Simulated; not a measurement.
# Al(111) slab, 5 layers: phonon inputs changed

Wanted: the effect of changed and faulty phonon settings on Al(111) slab, 5 layers.

Program: an electronic-structure code. Level of theory: DFT LDA, scalar-relativistic, plane waves, PAW; PAW set soft_1. Results are calculated unless marked as measured.

### 1. The starting structure

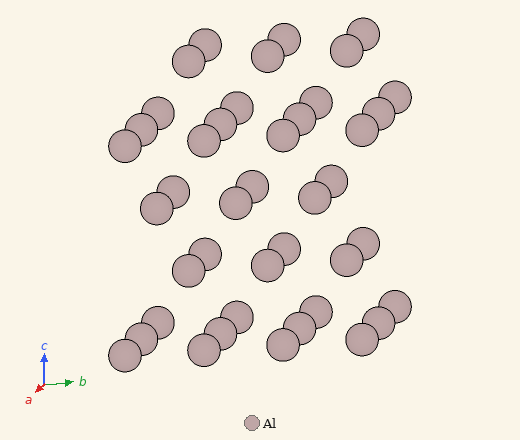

The cell as given, slightly off an axis (aluminium light grey). 2×3×1 cells are drawn. Some periodic images of atoms are drawn too.

The cell holds 5 atoms: 5 Al. Cell: a = 2.762 Å, b = 2.762 Å, c = 42.460 Å, α = 90.0°, β = 90.0°, γ = 120.0°. Vacuum lies along c.

### 2. Zone-centre response

The cell comes from relaxations at this level that are not shown. The zone centre comes first: it holds the modes that light can see, as far as symmetry allows. No field response is asked, since the mesh shows no gap.

Contents of input.yaml:

```yaml
crystal:
  lattice:
    - [2.7621451829, 2.7912e-06, 0.0]
    - [-1.3810750087, 2.3920865017, 0.0]
    - [0.0, 0.0, 42.460003127]
  atoms:
    - { symbol: Al, position: [0.0, 0.0, 0.1516320482] }
    - { symbol: Al, position: [0.3333333333, 0.6666666667, 0.2075555324] }
    - { symbol: Al, position: [0.6666666667, 0.3333333333, 0.262953113] }
    - { symbol: Al, position: [0.0, 0.0, 0.3183506936] }
    - { symbol: Al, position: [0.3333333333, 0.6666666667, 0.3742741778] }
  periodic: [true, true, false]
kpoints:
  mp_grid: { grid: [18, 18, 1] }
hamiltonian:
  xc: lda
  pseudopotentials: { kind: paw, paw: { folder: soft_1 }, xc_functional: pbe }
scf:
  occupations: { method: methfessel_paxton, width: 0.2 }
output:
  eigenvalues: true
phonons:
  method: dfpt
```

The run is started by

```sh
dft run input.yaml --threads 4 --pin off --max-ram 16384MiB --backend cpu --events-out ev --progress --plain --runs-dir out
```

Numbers of over 12 decimals in the logs are rounded to 6 here.

The program printed:

```text
Warning: crystal.symmetry: narrowed to the stabiliser of the run's FFT grids — unitary ops 12 → 6. A phonons.method: dfpt run fills in the rows of the dynamical matrix that it does not solve by its symmetry operations, which is exact only for operations that map its FFT grids onto themselves: filled in by any other, the frequencies could depend on the order in which like atoms are typed, or, by more than the grids' own error, on where the crystal sits among the grids' points. Excluded: 6 operations. The run can therefore solve more perturbations, solve them on more k-points, or both, and cost more. [rest of the remark cut]
Engine: dft, aarch64-unknown-linux-gnu
Pseudopotentials: kind: paw
Pseudopotential: Al, paw, valence charge 3, recommended cutoff 420 eV (normal), soft_1/Al.paw
Functional definition: SPW92
  exchange = slater_x
  correlation = pw_c
Crystal: 5 atoms, lattice volume = 280.546 Å³
Basis set: ecut = 420 eV, 5463 PW (Γ), exchange–correlation on 40×40×576 points (8 copies of the dense FFT grid, shifted against one another)
Bands: 13, of which v1, the nominal top of the filled ones, is band 8 counted from 1 (7 counted from 0)
Symmetry: 12 space group operations
k-points: 91 of 324 (irreducible under 2 space group operations, time reversal used)
Non-local potential: Al, projectors of the file, l = 0: 2, l = 1: 2, l = 2: 1
PAW form: soft (Blöchl's): semilocal exchange-correlation on the pseudo side does not see the compensation charge
PAW frozen core: Al, regenerated for the run's functional, and the local potential with it (the file was generated under x = pbe(κ = 0.804, μ = 0.219515), c = pbe(β = 0.066725))
PAW one-centre angular grid: Al, 110 points (default); XC on 64 Gauss nodes
Initial density: superposition of atomic densities (neutral atoms: chi_scale 0, normalization atom)
Initial wavefunctions: pseudopotential atomic-orbital guess
Functional: x = slater, c = lda
SCF iter   1: F=—  HF=-2564.443146 eV  |F-HF|=—  |Δ(HF+E_count)|=         —  Δρ=1.49e-2  dr2=7.05e0  ethr=3.10e-3  ⟨swp⟩=11.7  Hψ=13271  notcnv=0
preconditioner: auto → LDOS  [metal: Δε(μ)=0.053 eV  Ē_g=7.337 eV  σ=0.200 eV  W_gap=0.22  n_scr=22 (ndim 8)  ℏωp=8.6 eV  f_vac=0.639  D(μ)=2.37/eV (n_scr^D=16)  β→1.0]
SCF iter   2: F=—  HF=-2563.632112 eV  |F-HF|=—  |Δ(HF+E_count)|=   8.11e-1  S|Δr|=    0.00e0  Δρ=7.17e-3  dr2=6.48e-1  ethr=3.10e-3  ⟨swp⟩=4.1  Hψ=3439  notcnv=0  defer=56
SCF iter   3: F=—  HF=-2563.571121 eV  |F-HF|=—  |Δ(HF+E_count)|=   6.10e-2  S|Δr|=    0.00e0  Δρ=1.41e-3  dr2=4.48e-2  ethr=3.10e-3  ⟨swp⟩=3.4  Hψ=2480  notcnv=0  defer=56
SCF iter   4: F=—  HF=-2563.564458 eV  |F-HF|=—  |Δ(HF+E_count)|=   6.66e-3  S|Δr|=    0.00e0  Δρ=3.12e-4  dr2=5.15e-4  ethr=2.98e-4  ⟨swp⟩=2.3  Hψ=2349  notcnv=0  defer=59
SCF iter   5: F=—  HF=-2563.564559 eV  |F-HF|=—  |Δ(HF+E_count)|=   1.01e-4  S|Δr|=    0.00e0  Δρ=8.96e-5  dr2=7.95e-5  ethr=3.44e-6  ⟨swp⟩=3.3  Hψ=2554  notcnv=0  defer=59
SCF iter   6: F=—  HF=-2563.564569 eV  |F-HF|=—  |Δ(HF+E_count)|=   1.03e-5  S|Δr|=    0.00e0  Δρ=1.05e-5  dr2=1.27e-6  ethr=5.30e-7  ⟨swp⟩=2.0  Hψ=1566  notcnv=0  defer=59
SCF iter   7: F=—  HF=-2563.564585 eV  |F-HF|=—  |Δ(HF+E_count)|=   1.52e-5  S|Δr|=    0.00e0  Δρ=1.92e-6  dr2=1.65e-8  ethr=8.44e-9  ⟨swp⟩=3.3  Hψ=2472  notcnv=0  defer=60
SCF iter   8: F=—  HF=-2563.564585 eV  |F-HF|=—  |Δ(HF+E_count)|=   8.23e-8  S|Δr|=    0.00e0  Δρ=2.86e-7  dr2=2.69e-10  ethr=1.10e-10  ⟨swp⟩=3.4  Hψ=2479  notcnv=0  defer=60
SCF iter   9: F=-2563.564585 eV  HF=-2563.564585 eV  |F-HF|=4.62e-10  |Δ(HF+E_count)|=   6.77e-9  S|Δr|=    0.00e0  Δρ=4.23e-8  dr2=6.62e-12  ethr=1.00e-12  ⟨swp⟩=20.0  Hψ=13729  notcnv=0
SCF 1 converged in 9 iterations: F = -2563.564585 eV  dr2 = 6.62e-12
  greatest PAW one-centre occupation: 0.472 electrons in one spin orbital (limit 2), on the Al atom at site 4 (counted from 0), in its partial waves of l = 0
DFPT response loops at Γ: preconditioner auto → none (partly filled bands, converged f_vac=0.653); β = 0.50; Broyden in place of MSR1
SCF converged after 9 iterations
Stability not checked: this state was not tested for a lower state beside it, because cold or Methfessel-Paxton smearing, or corrected tetrahedra, fill the levels in a way that the test cannot read (fill_not_monotonic; see scf.lower_state_search)
Free energy (F): -2563.564585 eV
Harris-Foulkes:  -2563.564585 eV  (|F-HF|=4.62e-10)
Internal energy: -2563.564519 eV  (E = F + TS)
E sigma→0 (E₀):  -2563.564568 eV
Entropy (-TS):   -0.000066 eV (-0.013 meV/atom)
Fermi energy:    -4.234301 eV
--- Per-component energies (eV) ---
  E_band       = -128.505483
  E_kinetic    = 113.567814
  E_local      = -20582.004612  (includes V_loc(G=0)·N_el)
  E_nonlocal   = 54.229837
  E_hartree    = 10226.082792
  E_xc         = -186.734969
  E_vxc        = -147.040459  (∫ρ·V_xc dr)
  E_paw        = -2226.346306  (= ΣΔE_a)
  E_vpaw       = -19.423741  (= ΣTr[D̂ρ^β])
  E_aug_tail   = -0.000021  (compensation charges beyond the density's cutoff)
  E_ewald      = 10037.362364
  E_core_change = 0.278583  (= ΣΔE_core)
  E_smearing   = -0.000066  (= −TS)
  E_closure    = 0.000000  (closes the sum)
  Σ components = -2563.564585   (vs F -2563.564585, Δ=0.00e0)
--- Band table (eV; the first three rows and the last of 91) ---
  k-point 0: bands = [... 4 lower, -10.3590, -8.1964, -5.8588, -3.5040, -1.5027 (-1.5028°), -0.3693 (-0.3790°), 0.2341, 0.7214, ... 1 higher]
  k-point 1: bands = [... 4 lower, -10.2809, -8.1220, -5.7845, -3.4305, -1.4282 (-1.4283°), -0.2915 (-0.3011°), 0.3124, 0.7999, ... 1 higher]
  k-point 2: bands = [... 4 lower, -10.0471, -7.8990, -5.5623, -3.2117, -1.2073 (-1.2074°), -0.0597 (-0.0687°), 0.5455, 1.0337, ... 1 higher]
  k-point 90: bands = [... 4 lower, -5.9618, -5.2624, -4.5886, -4.0605, -3.5453, -3.5222, -3.1274, -2.4600, ... 1 higher]
  ° read free of the cell's end (the report's vacuum.weakly_bound_levels)
--- Phonons (Γ-DFPT): 10 representative perturbations + reference, on 91 of 324 k-points (Σ response iterations 35) ---
  ASR residual: 1.485e-5 → 0.000e0 eV/Å²; symmetrization residual: 8.977e-6 eV/Å²
  The last average, over the group as it would stand without the narrowing to the FFT grids, took up to 2.521e-6 eV/Å² of the zone centre's force constants
  ASR residual per site (eV/Å²): 1.10e-5 5.06e-6 1.16e-5 2.10e-6 1.48e-5
  Γ frequencies (cm⁻¹): 0.00 0.00 0.00 42.25 42.25 81.87 81.87 96.04 111.67 111.67 130.54 130.54 172.63 258.07 302.69
  non-analytic LO–TO correction: not included (Born effective charges unavailable; polar crystals: no LO–TO splitting at Γ)
```

Run time: 71 s. Hardware: 4 threads of Arm Neoverse V1, shared host; peak memory 1.4 GiB; 4.6 min of CPU time.

Numbers from this step:

| Property | Result |
| --- | --- |
| gap on the k-mesh | 0 eV |
| sum-rule residual before enforcement | 1.48e-5 eV/Å² |
| point group | -3m |
| area per atom | 1.321 Å² |
| highest optical mode at the zone centre (no LO-TO term) | 302.7 cm⁻¹ |
| lowest optical zone-centre mode | 42.25 cm⁻¹ |

Patterns of degenerate modes are one choice out of their space. Modes at Γ:

| mode | frequency (cm⁻¹) | symmetry |
| --- | --- | --- |
| 1 | 0.0 | acoustic |
| 2 | 0.0 | acoustic |
| 3 | 0.0 | acoustic |
| 4 | 42.2 | Eg |
| 5 | 42.2 | Eg |
| 6 | 81.9 | Eu |
| 7 | 81.9 | Eu |
| 8 | 96.0 | A1g |
| 9 | 111.7 | Eg |
| 10 | 111.7 | Eg |
| 11 | 130.5 | Eu |
| 12 | 130.5 | Eu |
| 13 | 172.6 | A2u |
| 14 | 258.1 | A1g |
| 15 | 302.7 | A2u |

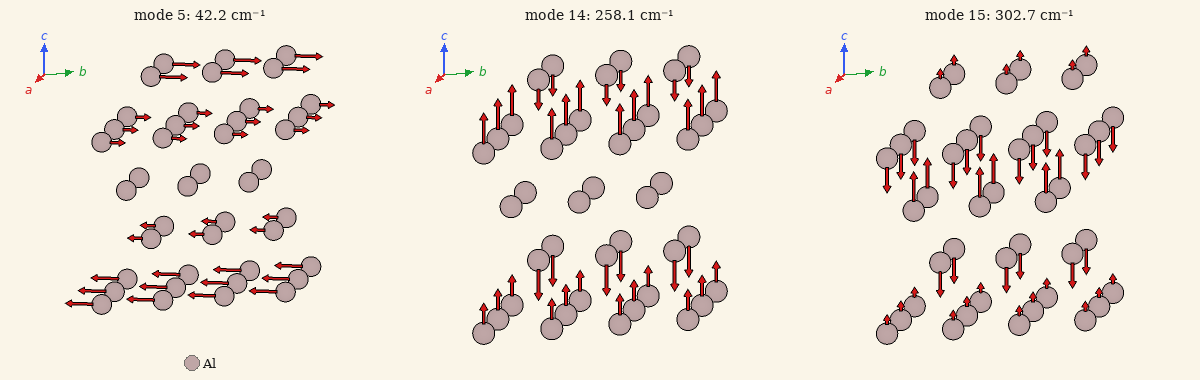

Displacement patterns of modes 5, 14 and 15 at Γ; arrows are exaggerated. 2×3×1 cells are drawn. Some periodic images of atoms are drawn too.

Before it was imposed, the acoustic sum rule was missed by 1.5e-5 eV/Å². Small misses are needed for a sound result but don't prove that mesh and cutoff are converged. The lowest optical mode is real, 42.2 cm⁻¹.

### 3. Response at finite wavevector

Stability and thermal properties need the whole zone. Linear response on a 6×6×1 q mesh gives force constants as far as a supercell of that size would.

Changes to input.yaml since step 2:

```diff
@@ -23 +23,10 @@
   method: dfpt
+  qmesh: [6, 6, 1]
+  temperatures: { t_max: 1000, t_step: 50 }
+  qpath:
+    path:
+      - [0.0, 0.0, 0.0]
+      - [0.5, 0.0, 0.0]
+      - [0.33333333, 0.33333333, 0.0]
+      - [0.0, 0.0, 0.0]
+    npoints: 10
```

The program printed:

```text
[...]
Crystal: 5 atoms, lattice volume = 280.546 Å³
Basis set: ecut = 420 eV, 5463 PW (Γ), exchange–correlation on 40×40×576 points (8 copies of the dense FFT grid, shifted against one another)
Bands: 13, of which v1, the nominal top of the filled ones, is band 8 counted from 1 (7 counted from 0)
Symmetry: 12 space group operations
k-points: 37 of 324 (irreducible under 6 space group operations, time reversal used)
[...]
SCF iter   1: F=—  HF=-2564.443135 eV  |F-HF|=—  |Δ(HF+E_count)|=         —  Δρ=1.49e-2  dr2=7.04e0  ethr=3.10e-3  ⟨swp⟩=12.3  Hψ=5512  notcnv=0
[...]
SCF iter  10: F=-2563.564585 eV  HF=-2563.564585 eV  |F-HF|=3.18e-12  |Δ(HF+E_count)|=  4.71e-10  S|Δr|=    0.00e0  Δρ=1.30e-8  dr2=5.59e-12  ethr=1.00e-12  ⟨swp⟩=17.0  Hψ=5062  notcnv=0
SCF 1 converged in 10 iterations: F = -2563.564585 eV  dr2 = 5.59e-12
[...]
phonons: the bands overlap, so this run is a metal and interpolates without the dipole-dipole term. If the crystal is really an insulator or semiconductor, its LO-TO splitting is missing
NSCF: frozen V_eff on 37 k-points
[...]
DFPT response loops at q = (0, 0, 0) (fractional): preconditioner auto → none (partly filled bands, converged f_vac=0.653); β = 0.50; Broyden in place of MSR1
[...]
SCF converged after 10 iterations
[...]
Free energy (F): -2563.564585 eV
[...]
Internal energy: -2563.564519 eV  (E = F + TS)
E sigma→0 (E₀):  -2563.564568 eV
Entropy (-TS):   -0.000066 eV (-0.013 meV/atom)
Fermi energy:    -4.234299 eV
[...]
--- Band table (eV; the first three rows and the last of 37) ---
  k-point 0: bands = [... 4 lower, -10.3590, -8.1964, -5.8588, -3.5040, -1.5027 (-1.5028°), -0.3694 (-0.3791°), 0.2338, 0.7206, ... 1 higher]
  k-point 1: bands = [... 4 lower, -10.2809, -8.1220, -5.7845, -3.4305, -1.4282 (-1.4283°), -0.2916 (-0.3011°), 0.3120, 0.7992, ... 1 higher]
  k-point 2: bands = [... 4 lower, -10.0471, -7.8990, -5.5623, -3.2117, -1.2073 (-1.2074°), -0.0597 (-0.0687°), 0.5452, 1.0330, ... 1 higher]
  k-point 36: bands = [... 4 lower, -6.4515, -6.4515, -5.7080, -5.7080, -5.2182, -4.5398, -3.3199, -3.3199, ... 1 higher]
  ° read free of the cell's end (the report's vacuum.weakly_bound_levels)
--- Phonons (Γ-DFPT): 10 representative perturbations + reference (Σ response iterations 35) ---
  ASR residual: 9.766e-6 → 0.000e0 eV/Å²; symmetrization residual: 4.191e-6 eV/Å²
[...]
ASR residual per site (eV/Å²): 8.96e-7 2.55e-6 9.77e-6 3.35e-6 2.25e-6
[...]
--- Phonons (arbitrary-q DFPT): 7 irreducible q on the 6×6×1 mesh ---
  q = [0.0000, 0.0000, 0.0000] (star 1, of the zone-centre solve; hermiticity 8.51e-7, symmetrization 4.26e-7, taken by the last average 2.18e-7): -0.00 0.00 0.00 42.26 42.26 81.87 81.87 96.04 111.67 111.67 130.54 130.54 172.63 258.07 302.69
  q = [0.0000, 0.1667, 0.0000] (star 6, 15 solved perturbations in 4095 linear systems a pass and spin channel, the states on 324 of 324 k-point pairs; hermiticity 1.24e-7, symmetrization 7.63e-7, taken by the last average 7.09e-7): 59.97 77.51 89.75 91.25 116.23 135.09 140.60 151.58 159.38 172.92 175.16 196.92 210.71 254.53 282.05
[...]
q = [0.1667, 0.3333, 0.0000] (star 12, 15 solved perturbations on 324 of 324 k-point pairs: no pair is spared here; hermiticity 3.84e-8, symmetrization 0.00e0, taken by the last average 1.25e-7): 134.71 140.48 163.59 187.12 206.49 211.36 212.61 220.78 229.17 241.14 295.00 303.48 311.64 315.28 328.28
[...]
sum rule: each row above includes the acoustic sum rule's correction from the zone centre's row sums; it moved no ω² by more than (0.31 cm⁻¹)²
  mesh force constants: q→R imaginary residual 1.37e-18; ASR residual 9.766e-6 → 0.000e0 eV/Å²; symmetrization residual 6.217e-15 eV/Å²
  interpolated dispersion: 31 rows × 15 modes
  density of states and harmonic sums: on the 30×30×1 q-mesh, interpolated from the force constants of a 6×6×1 supercell (no non-analytic term)
  largest difference from the sums on the solved wave vectors: F 1.90e-2 eV, S 2.48e-5 and C_V 5.74e-6 eV/K
  zero-point energy: 0.192607 eV/cell   skipped modes (ω ≤ 0): 5, of them read as no rigid motion or as one in doubt: 2 (1.333e-2 modes/cell left out, lowest -14.90 cm⁻¹)   left out of the sums: 1.11e-3 of the cell's modes: C_V's classical limit lies that fraction below 3 k_B per atom; for a crystal, a wire or a layer, F and S can be off by more, and a phonons.interpolated_qmesh denser along its periods is the remedy for the sampling
```

The job ended after 23 min (4 threads; peak memory 2.3 GiB; 1.5 h of CPU time).

This step gave:

```
sum-rule residual before enforcement                    : 9.77e-6 eV/Å²
lowest frequency on the path                            : -13.88 cm⁻¹
highest frequency on the path or at a solved wavevector : 345.5 cm⁻¹
lowest optical zone-centre mode                         : 42.26 cm⁻¹
lowest mode on the q mesh (acoustic modes at Γ apart)   : 42.26 cm⁻¹
```

Frequencies (cm⁻¹) solved at each irreducible wavevector; negative means imaginary. Frequencies by wavevector, by row:

| q in reciprocal lattice units | star | mode 1 | mode 2 | mode 3 | mode 4 | mode 13 | mode 14 | mode 15 |
| --- | --- | --- | --- | --- | --- | --- | --- | --- |
| 0 0 0 | 1 | 0 | 0 | 0 | 42.3 | 172.6 | 258.1 | 302.7 |
| 0 0.1667 0 | 6 | 60 | 77.5 | 89.8 | 91.2 | 210.7 | 254.5 | 282.1 |
| 0 0.3333 0 | 6 | 113.7 | 125.8 | 145.8 | 148.7 | 296.9 | 301.9 | 312.5 |
| 0 -0.5 0 | 3 | 127.5 | 144.4 | 164.7 | 175.8 | 329 | 332.8 | 345.5 |
| 0.1667 0.1667 0 | 6 | 100.9 | 109.3 | 151.7 | 156.9 | 261.7 | 270 | 276.1 |
| 0.1667 0.3333 0 | 12 | 134.7 | 140.5 | 163.6 | 187.1 | 311.6 | 315.3 | 328.3 |
| 0.3333 0.3333 0 | 2 | 146.8 | 146.8 | 174.4 | 180.6 | 290.9 | 306.9 | 306.9 |

Symmetry leaves 7 wavevectors to solve. The lowest mode among them, the acoustic zeros apart, lies at Γ and is real, 42.3 cm⁻¹. Between them the interpolated path dips to 14i cm⁻¹.

### 4. Test: Raman on, field off

The change under test: Raman on, field off. Against the base run the input also has no q mesh and a cap on SCF iterations.

This step: DFT LDA, scalar-relativistic, plane waves, PAW.

Changes to input.yaml since step 3:

```diff
@@ -19,2 +19,3 @@
   occupations: { method: methfessel_paxton, width: 0.2 }
+  max_iter: 100
 output:
@@ -23,10 +24,3 @@
   method: dfpt
-  qmesh: [6, 6, 1]
-  temperatures: { t_max: 1000, t_step: 50 }
-  qpath:
-    path:
-      - [0.0, 0.0, 0.0]
-      - [0.5, 0.0, 0.0]
-      - [0.33333333, 0.33333333, 0.0]
-      - [0.0, 0.0, 0.0]
-    npoints: 10
+  raman: true
+  dielectric: false
```

The program printed:

```text
Error: invalid value for `phonons.raman`: set without dielectric: true under method: dfpt — Raman tensors are formed of the response to a field; remove raman, or set dielectric: true
```

Elapsed: 0.02 s, on 4 threads; peak memory 0.033 GiB.

The program refused the input before any cycle.

The program's message: “Error: invalid value for `phonons.raman`: set without dielectric: true under method: dfpt — Raman tensors are formed of the response to a field; remove raman, or set dielectric: true”

The fault put into the input: Raman tensors without the field response.

[end of part 1 of 2]

[Logs are printed without paths, hosts, clocks, repeated set-up lines and the standing remarks that a program may print on its own settings, such as how far it seeks lower states.]

[Hosts, paths, dates, database ids (printed as entryN), source tags and the programs' standing remarks are cut or masked in the printed files.]
